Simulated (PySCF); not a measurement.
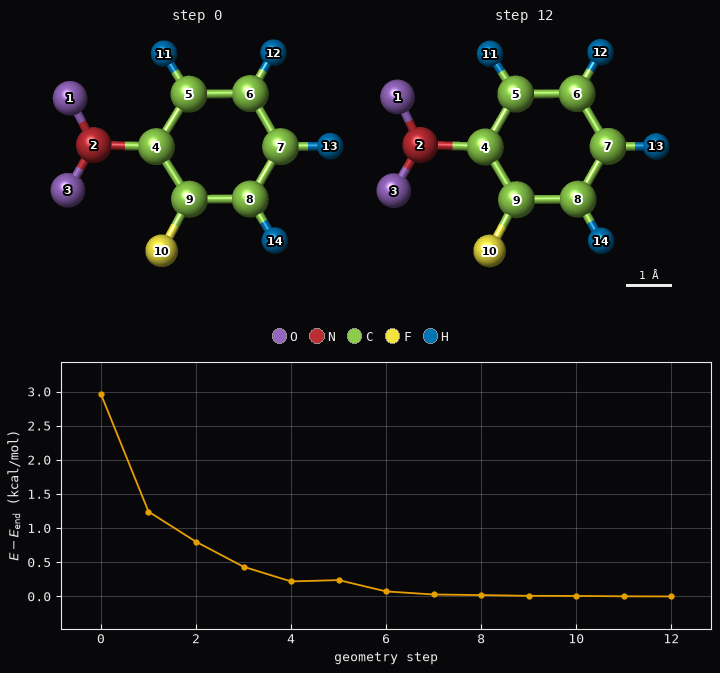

First and last geometry of a relaxation of C₆H₄FNO₂, with the history of the run. A ball-and-stick model, seen face on.

The start comes from GFN2-xTB. Its atoms were then displaced at random by about 0.01 Å.

Computed with PBE0-D3(BJ)/def2-TZVP geometry optimisation, gas phase (PySCF). 

> What do the curves and the structures tell?

It converged. The atom that moves furthest after the best rigid fit is C4 (0.043 Å). Largest moves by element: C 0.043 Å, O 0.039 Å, H 0.029 Å, F 0.022 Å, N 0.012 Å. Near-neighbour distances that change, for instance: N2–C4 1.409 → 1.462 Å, C7–H13 1.116 → 1.083 Å, C9–F10 1.341 → 1.322 Å, C8–C9 1.367 → 1.384 Å. Bond angles that change, for instance: C5–C4–C9 116.4° → 119.8°, N2–C4–C5 120.1° → 117.9°, C4–C9–F10 119.9° → 122.1°. After 12 geometry steps the energy has fallen by 2.96 kcal/mol. Cost: 13 min on 2 threads of AMD EPYC, with other jobs on the host.
